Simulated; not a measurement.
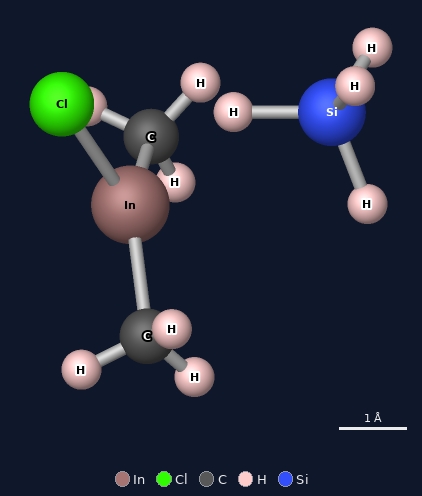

Fig. 1: The structure as given in the input (ball-and-stick view, seen at a tilt). Sticks mark near contacts.

# Geometry relaxation, with input and output: C2H10ClInSi (part 1 of 2)

- system: C2H10ClInSi
- method: RKS PBE/def2-SVP

It belongs to a series of runs on one base structure; here: end point A relaxed.

**Input file**
```yaml
crystal:
  periodic: [false, false, false]
  atoms:
    - { symbol: In, position_ang: [0.007663, -0.261993, -0.293642] }
    - { symbol: Cl, position_ang: [-0.00465, -0.856981, 2.067515] }
    - { symbol: C, position_ang: [2.042263, -0.133754, -1.034201] }
    - { symbol: H, position_ang: [2.430194, -1.16319, -1.165733] }
    - { symbol: H, position_ang: [2.085771, 0.401313, -2.001722] }
    - { symbol: H, position_ang: [2.664524, 0.387165, -0.282505] }
    - { symbol: C, position_ang: [-2.02512, -0.095059, -1.031876] }
    - { symbol: H, position_ang: [-2.565922, -1.025967, -0.775326] }
    - { symbol: H, position_ang: [-2.515102, 0.753501, -0.516411] }
    - { symbol: H, position_ang: [-2.054119, 0.064918, -2.126544] }
    - { symbol: Si, position_ang: [0.113648, 3.117439, 1.280722] }
    - { symbol: H, position_ang: [0.777568, 3.707704, 2.490876] }
    - { symbol: H, position_ang: [0.93036, 3.431006, 0.055462] }
    - { symbol: H, position_ang: [-1.262382, 3.696511, 1.108907] }
    - { symbol: H, position_ang: [0.021803, 1.648887, 1.454376] }
basis:
  gaussian: { orbitals: def2-SVP }
hamiltonian:
  xc: pbe
relax:
  f_tol: 0.03
  max_steps: 50
```

Machine: 4 threads of Arm Neoverse V1, 24 GiB of memory available, shared host.

Command:
```bash
dft run input.yaml --threads 4 --pin off --max-ram 5120MiB --backend cpu --events-out ev --progress --plain --runs-dir out
```

**The program's output**
```
The last accepted step is kept in [file] (removed where the run ends without a failure and the disk answers)
Engine: dft, aarch64-unknown-linux-gnu
Functional definition: PBE
  parameter kappa = 0.804
  parameter beta = 0.06672455060314922
  exchange = pbe_x(kappa = kappa, mu = beta*pi^2/3)
  correlation = pbe_c(beta = beta)
1603 factors; their error is unknown
mean field evaluation 1: about -27775.1599 eV, gradient 7.8e1 eV
mean field evaluation 2: about -27751.4284 eV, gradient 1.1e2 eV
mean field evaluation 4: about -27790.9822 eV, gradient 7.1e0 eV
mean field evaluation 8: about -27791.0667 eV, gradient 1.9e-1 eV
mean field evaluation 16: about -27791.0667 eV, gradient 2.5e-5 eV
mean field -27791.06673835 eV, -1021.3028651728 hartree, gradient 2.5e-5 eV, S^2 0.000000; 0 other end points of the search recorded, 0 dependent functions left out
the calculation of the forces begins
reference -27791.06679271 eV, -1021.3028671705 hartree; 37, 37 occupied and 103, 103 virtual orbitals, 1603 factors
relax step   1: F+E_penalty+E_count = -27791.06673835 eV  Δ(F+E_penalty+E_count) = +0.000e0 eV  max|allowed force component| = 6.250e-1 eV/Å  Δτ_max = 0.0000 Å  (28 SCF iters, accepted)
these checks for a lower state are left out or cut short: starts, cluster_reference, orbital_swaps, neighbouring_geometries, increment
1603 factors; their error is unknown
mean field -27791.12517387 eV, -1021.3050126385 hartree, gradient 8.7e-6 eV, S^2 0.000000; 0 other end points of the search recorded, 0 dependent functions left out
[... from here on the field's lines of each further geometry are left out, up to the last ...]
relax step   2: F+E_penalty+E_count = -27791.12517387 eV  Δ(F+E_penalty+E_count) = -5.844e-2 eV  max|allowed force component| = 1.589e-1 eV/Å  Δτ_max = 0.1949 Å  (30 SCF iters, accepted)
relax step   3: F+E_penalty+E_count = -27791.14594806 eV  Δ(F+E_penalty+E_count) = -2.077e-2 eV  max|allowed force component| = 8.971e-2 eV/Å  Δτ_max = 0.1530 Å  (28 SCF iters, accepted)
relax step   4: F+E_penalty+E_count = -27791.15780434 eV  Δ(F+E_penalty+E_count) = -1.186e-2 eV  max|allowed force component| = 1.680e-1 eV/Å  Δτ_max = 0.1998 Å  (30 SCF iters, accepted)
relax step   5: F+E_penalty+E_count = -27791.16298277 eV  Δ(F+E_penalty+E_count) = -5.178e-3 eV  max|allowed force component| = 7.254e-2 eV/Å  Δτ_max = 0.1262 Å  (29 SCF iters, accepted)
relax step   6: F+E_penalty+E_count = -27791.16675089 eV  Δ(F+E_penalty+E_count) = -3.768e-3 eV  max|allowed force component| = 1.007e-1 eV/Å  Δτ_max = 0.1568 Å  (29 SCF iters, accepted)
relax step   7: F+E_penalty+E_count = -27791.16861936 eV  Δ(F+E_penalty+E_count) = -1.868e-3 eV  max|allowed force component| = 7.692e-2 eV/Å  Δτ_max = 0.0476 Å  (29 SCF iters, accepted)
relax step   8: F+E_penalty+E_count = -27791.17005420 eV  Δ(F+E_penalty+E_count) = -1.435e-3 eV  max|allowed force component| = 7.723e-2 eV/Å  Δτ_max = 0.0782 Å  (29 SCF iters, accepted)
relax step   9: F+E_penalty+E_count = -27791.17046745 eV  Δ(F+E_penalty+E_count) = -4.132e-4 eV  max|allowed force component| = 5.960e-2 eV/Å  Δτ_max = 0.0492 Å  (29 SCF iters, accepted)
relax step  10: F+E_penalty+E_count = -27791.17155016 eV  Δ(F+E_penalty+E_count) = -1.083e-3 eV  max|allowed force component| = 6.974e-2 eV/Å  Δτ_max = 0.0543 Å  (29 SCF iters, accepted)
relax step  11: F+E_penalty+E_count = -27791.17235112 eV  Δ(F+E_penalty+E_count) = -8.010e-4 eV  max|allowed force component| = 5.971e-2 eV/Å  Δτ_max = 0.0425 Å  (29 SCF iters, accepted)
relax step  12: F+E_penalty+E_count = -27791.17341570 eV  Δ(F+E_penalty+E_count) = -1.065e-3 eV  max|allowed force component| = 2.620e-2 eV/Å  Δτ_max = 0.0595 Å  (29 SCF iters, accepted)
relax step  13: F+E_penalty+E_count = -27791.17356584 eV  Δ(F+E_penalty+E_count) = -1.501e-4 eV  max|allowed force component| = 1.271e-1 eV/Å  Δτ_max = 0.0867 Å  (29 SCF iters, accepted)
relax step  14: F+E_penalty+E_count = -27791.17473285 eV  Δ(F+E_penalty+E_count) = -1.167e-3 eV  max|allowed force component| = 1.892e-2 eV/Å  Δτ_max = 0.0076 Å  (31 SCF iters, accepted)
relax step  15: F+E_penalty+E_count = -27791.17525897 eV  Δ(F+E_penalty+E_count) = -5.261e-4 eV  max|allowed force component| = 3.311e-2 eV/Å  Δτ_max = 0.0505 Å  (29 SCF iters, accepted)
relax step  16: F+E_penalty+E_count = -27791.17400505 eV  Δ(F+E_penalty+E_count) = +1.254e-3 eV  max|allowed force component| = 2.121e-1 eV/Å  Δτ_max = 0.1271 Å  (29 SCF iters, rejected (line search))
relax step  17: F+E_penalty+E_count = -27791.17524065 eV  Δ(F+E_penalty+E_count) = +1.832e-5 eV  max|allowed force component| = 3.309e-2 eV/Å  Δτ_max = 0.0026 Å  (23 SCF iters, rejected (line search))
relax step  18: F+E_penalty+E_count = -27791.17532457 eV  Δ(F+E_penalty+E_count) = -6.560e-5 eV  max|allowed force component| = 6.459e-3 eV/Å  Δτ_max = 0.0013 Å  (22 SCF iters, accepted)
relax step  19: F+E_penalty+E_count = -27791.17587332 eV  Δ(F+E_penalty+E_count) = -5.488e-4 eV  max|allowed force component| = 9.659e-2 eV/Å  Δτ_max = 0.0998 Å  (29 SCF iters, accepted)
relax step  20: F+E_penalty+E_count = -27791.17657032 eV  Δ(F+E_penalty+E_count) = -6.970e-4 eV  max|allowed force component| = 5.789e-2 eV/Å  Δτ_max = 0.0383 Å  (30 SCF iters, accepted)
the calculation of the forces begins
reference -27791.17739452 eV, -1021.3069317121 hartree; 37, 37 occupied and 103, 103 virtual orbitals, 1603 factors
relax step  21: F+E_penalty+E_count = -27791.17733985 eV  Δ(F+E_penalty+E_count) = -7.695e-4 eV  max|allowed force component| = 1.512e-2 eV/Å  Δτ_max = 0.0593 Å  (29 SCF iters, accepted)
1603 factors; their error is unknown
mean field evaluation 160: about -27790.8812 eV, gradient 1.0e1 eV
```

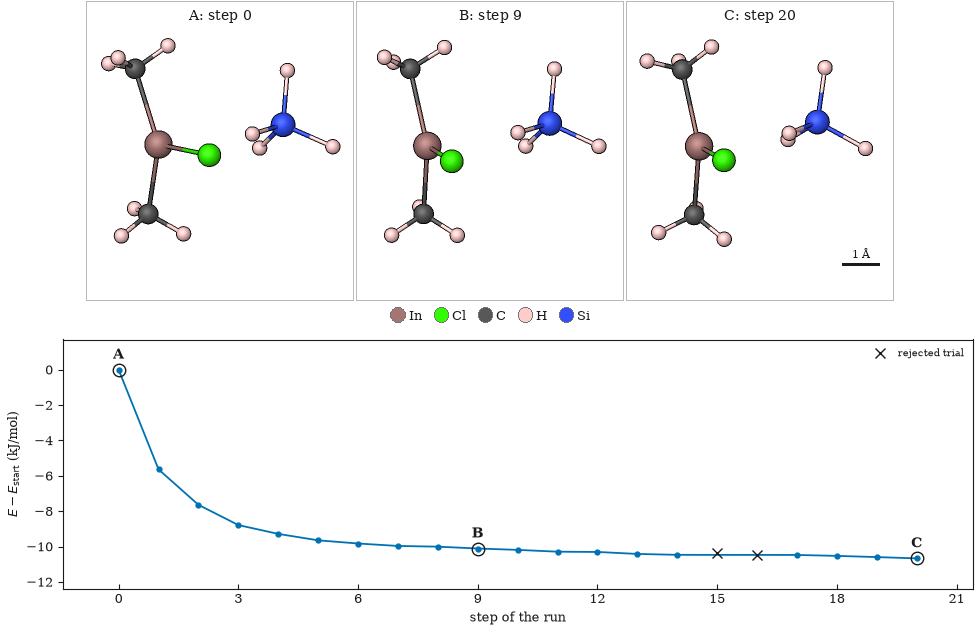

Fig. 2: Frames of the relaxation (ball-and-stick view, seen at a tilt) above the curves, on which the letters mark them (the first geometry is step 0 here and step 1 in the log).

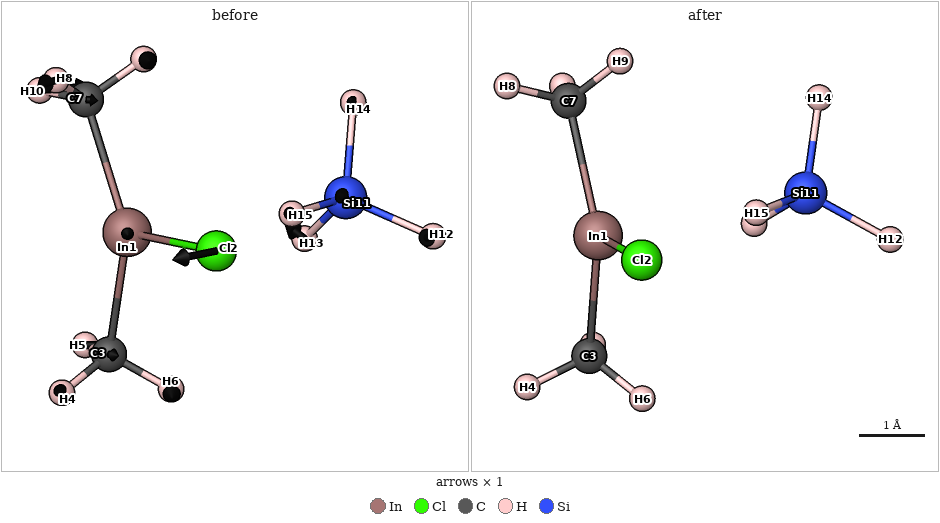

Fig. 3: Before (left) and after (right) the relaxation, at one scale (ball-and-stick view, seen at a tilt). The black arrows give the displacements, at true length. After 20 geometry steps the energy has fallen by 10.7 kJ/mol. The largest force component goes from 0.62 to 0.015 eV/Å. The line search rejected the trial steps at points 15, 16 (counted from 0) and went back. The atom that moves furthest after the best rigid fit is Cl2 (0.87 Å). By element the largest moves are Cl 0.87 Å, H 0.85 Å, Si 0.31 Å, In 0.20 Å, C 0.20 Å. Among the contacts that change: Si11–H15 1.482 → 1.512 Å, In1–Cl2 2.435 → 2.413 Å. (Atoms are counted from 1 in the order of the input.)

```
mean field -27791.17733985 eV, -1021.3069297028 hartree, gradient 2.0e-5 eV, S^2 0.000000; 1 other end points of the search recorded, 0 dependent functions left out
the calculation of the forces begins
reference -27791.17739452 eV, -1021.3069317121 hartree; 37, 37 occupied and 103, 103 virtual orbitals, 1603 factors
Total energy: -27791.17739452 eV, -1021.3069317121 hartree
Atom 0 at     0.015159    -0.407031    -0.149581 Å, force     0.003834    -0.005477     0.003008 eV/Å
Atom 1 at    -0.041464    -1.703466     1.884534 Å, force    -0.001832    -0.001434     0.000393 eV/Å
Atom 2 at     2.056286    -0.125970    -0.831286 Å, force    -0.001247     0.008945    -0.008284 eV/Å
Atom 3 at     2.379871    -1.043464    -1.361185 Å, force    -0.000982    -0.002599     0.002060 eV/Å
Atom 4 at     2.131043     0.737864    -1.519155 Å, force     0.001989    -0.002285     0.001421 eV/Å
Atom 5 at     2.709947     0.029102     0.047546 Å, force     0.000220    -0.001442     0.003889 eV/Å
Atom 6 at    -1.995443    -0.001103    -0.860099 Å, force    -0.008143    -0.002003    -0.015115 eV/Å
Atom 7 at    -2.418282    -0.942990    -1.263054 Å, force     0.006956     0.012168     0.007749 eV/Å
Atom 8 at    -2.615763     0.330745    -0.005825 Å, force     0.002362    -0.001470    -0.006189 eV/Å
Atom 9 at    -1.997392     0.769268    -1.655035 Å, force    -0.001629    -0.003897     0.012269 eV/Å
Atom 10 at     0.084328     3.223062     0.987067 Å, force     0.001766     0.002132    -0.000324 eV/Å
Atom 11 at     0.897634     3.872942     2.067379 Å, force    -0.001811    -0.000453    -0.005647 eV/Å
Atom 12 at     0.723171     3.445886    -0.353809 Å, force    -0.004226    -0.003124     0.003426 eV/Å
Atom 13 at    -1.320317     3.750396     0.983246 Å, force     0.001487    -0.001403     0.002377 eV/Å
Atom 14 at     0.037719     1.736261     1.259155 Å, force     0.001255     0.002341    -0.001031 eV/Å
Dipole moment:     0.020066     0.587619    -0.541654 e Å
```

**Trajectory as extended XYZ (Å, eV, eV/Å), 15 of the 21 frames kept, from step=1 to step=21**
```
15
Properties=species:S:1:pos:R:3:forces:R:3 step=1 energy=-27791.06674
In    0.0077   -0.2620   -0.2936    0.0122  -0.0648   0.1459
Cl   -0.0046   -0.8570    2.0675   -0.0020  -0.2529  -0.1090
C     2.0423   -0.1338   -1.0342   -0.0040  -0.0062  -0.0070
H     2.4302   -1.1632   -1.1657   -0.0091  -0.0026   0.0015
H     2.0858    0.4013   -2.0017   -0.0034   0.0003   0.0045
H     2.6645    0.3872   -0.2825   -0.0048   0.0065   0.0076
C    -2.0251   -0.0951   -1.0319    0.0058   0.0094  -0.0209
H    -2.5659   -1.0260   -0.7753    0.0005  -0.0112   0.0146
H    -2.5151    0.7535   -0.5164   -0.0069   0.0051   0.0014
H    -2.0541    0.0649   -2.1265    0.0160   0.0088   0.0171
Si    0.1136    3.1174    1.2807    0.0428   0.6250  -0.0801
H     0.7776    3.7077    2.4909    0.0032   0.0094  -0.0023
H     0.9304    3.4310    0.0555   -0.0033   0.0013  -0.0034
H    -1.2624    3.6965    1.1089   -0.0040   0.0007  -0.0006
H     0.0218    1.6489    1.4544   -0.0429  -0.3290   0.0306
15
Properties=species:S:1:pos:R:3:forces:R:3 step=2 energy=-27791.12517
In    0.0083   -0.3212   -0.2774   -0.0061   0.0153   0.1270
Cl   -0.0058   -1.0501    2.0406    0.0022  -0.0937  -0.1426
C     2.0360   -0.1463   -1.0315   -0.0011  -0.0127   0.0061
H     2.4357   -1.1696   -1.1748    0.0142   0.0018   0.0019
H     2.0699    0.3995   -1.9938   -0.0245  -0.0061   0.0140
H     2.6544    0.3765   -0.2776    0.0003  -0.0069   0.0067
C    -2.0184   -0.1041   -1.0269    0.0013  -0.0143   0.0067
H    -2.5717   -1.0313   -0.7828   -0.0174   0.0017  -0.0042
H    -2.5041    0.7456   -0.5085    0.0140  -0.0040   0.0107
H    -2.0366    0.0686   -2.1199    0.0205  -0.0026   0.0142
Si    0.1152    3.1938    1.2776    0.0189   0.1589  -0.0391
H     0.7825    3.7610    2.4963   -0.0057   0.0392  -0.0178
H     0.9341    3.4867    0.0498   -0.0131   0.0326   0.0119
H    -1.2686    3.7532    1.1105    0.0130   0.0381  -0.0009
H     0.0156    1.7090    1.4482   -0.0164  -0.1474   0.0053
15
Properties=species:S:1:pos:R:3:forces:R:3 step=4 energy=-27791.15780
In    0.0085   -0.3731   -0.2436    0.0032  -0.0559   0.0096
Cl   -0.0003   -1.3894    1.9471   -0.0027  -0.0083  -0.0253
C     2.0320   -0.1509   -0.9980   -0.0095   0.0134   0.0192
H     2.4507   -1.1615   -1.1716   -0.0123  -0.0090   0.0035
H     2.0434    0.4207   -1.9450    0.0130   0.0137   0.0015
H     2.6488    0.3616   -0.2355    0.0027   0.0100  -0.0038
C    -2.0117   -0.1004   -0.9925    0.0037   0.0206   0.0184
H    -2.5890   -1.0240   -0.7958    0.0096  -0.0056   0.0138
H    -2.4847    0.7382   -0.4450   -0.0060  -0.0020  -0.0110
H    -2.0095    0.1165   -2.0774   -0.0001   0.0173   0.0030
Si    0.1115    3.2514    1.2382    0.0063   0.1680  -0.0179
H     0.7808    3.8275    2.4522   -0.0021  -0.0235  -0.0018
H     0.9248    3.5645    0.0134   -0.0020  -0.0326  -0.0006
H    -1.2654    3.8315    1.0802    0.0023  -0.0324   0.0041
H     0.0066    1.7589    1.4032   -0.0061  -0.0739  -0.0126
```
